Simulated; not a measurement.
Cl3GaH2

```json
{"atom": "Ga", "x (Å)": "-0.2041", "y (Å)": "0.4365", "z (Å)": "-0.2257"}
{"atom": "Cl", "x (Å)": "1.4067", "y (Å)": "-1.3541", "z (Å)": "-0.0471"}
{"atom": "Cl", "x (Å)": "-1.4132", "y (Å)": "0.1563", "z (Å)": "-1.9434"}
{"atom": "Cl", "x (Å)": "0.7110", "y (Å)": "2.2865", "z (Å)": "0.2557"}
{"atom": "H", "x (Å)": "0.2013", "y (Å)": "-1.0701", "z (Å)": "0.8422"}
{"atom": "H", "x (Å)": "-0.7016", "y (Å)": "-0.4550", "z (Å)": "1.1185"}
```

A transition-state structure; geometry: PBE0-D4/def2-TZVP.

Computed with an electronic-structure code, RKS PBE0-D4/def2-TZVPP.

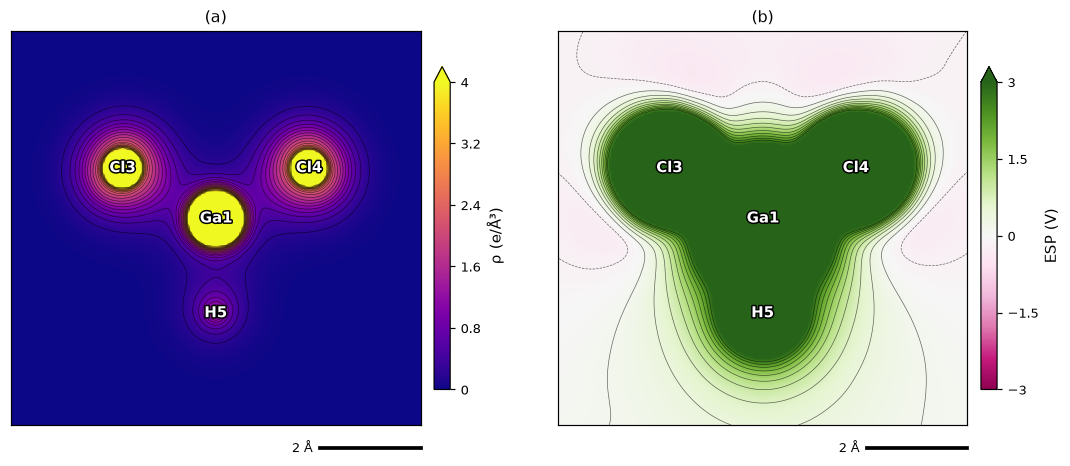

Figure 1. (a) total electron density; (b) molecular electrostatic potential on the plane of atoms Cl3, Ga1 and H5.

Question: What do the fields say about this system?

Answer:
- The plane passes through Ga, Cl and H nuclei.
- Ga–Cl (2.12 Å): ρ at the midpoint is about 0.76 e/Å³.
- In this plane, outside the dense part of the molecule, the potential is most negative (−0.4 V) near Cl3 and Cl4.

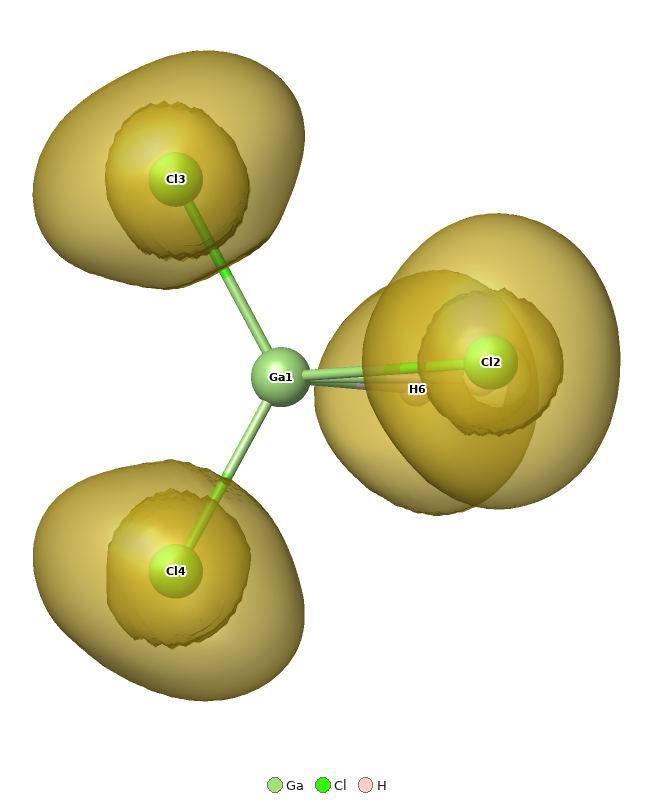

Figure 2. Isosurface of the ELF at 0.75 (yellow), seen across its widest extent. Core shells and regions of very low density are left out.

Question: What do the ELF domains correspond to?

Answer: The surface consists of two regions wrapped around Cl (the valence shell of each) and one joined region spread over several atoms (Cl, H), in which their bonds and any lone pairs are merged. Along the contacts the grid gives the following. Ga–Cl (2.12 Å): the ELF peaks at about 0.80 in the valence shell of Cl, 0.8 Å from its nucleus, and is about 0.60 at the midpoint. Cl–H (1.52 Å): the ELF climbs to about 0.95 towards the hydrogen, as it does in any bond to H.

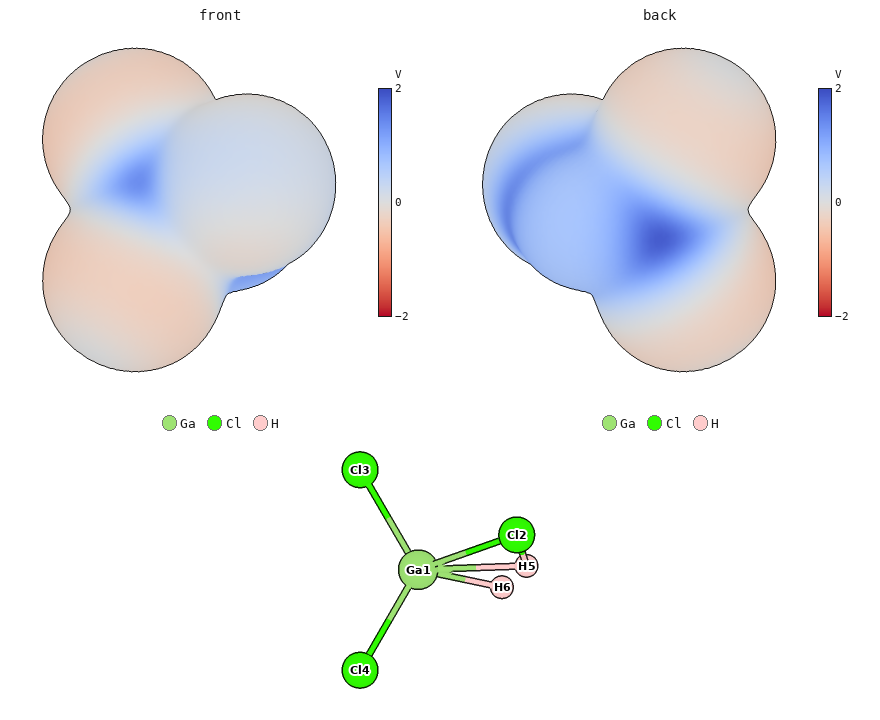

Figure 3. The molecular electrostatic potential painted on the density surface at 0.001 e/bohr³, seen from the front and from behind; the colour scale runs from red (negative) to blue (positive). The bare structure is drawn below in the same view.

Question: Describe the electrostatic potential map.

Answer: The most negative region (about −0.4 V, or −9 kcal/mol for a unit charge) lies over Cl3 and Cl4, the most positive (about +1.7 V, or +39 kcal/mol for a unit charge) over Ga1.

The PBE0-D4/def2-TZVPP run behind this (6 atoms in its input) took 2.9 s of wall time on 4 threads of Arm Neoverse V1. Command: `dft run in.yaml --threads 4 --pin off --events-out ev --progress --plain --max-ram 9574MiB`. The host was shared with other jobs. The program was a development build.
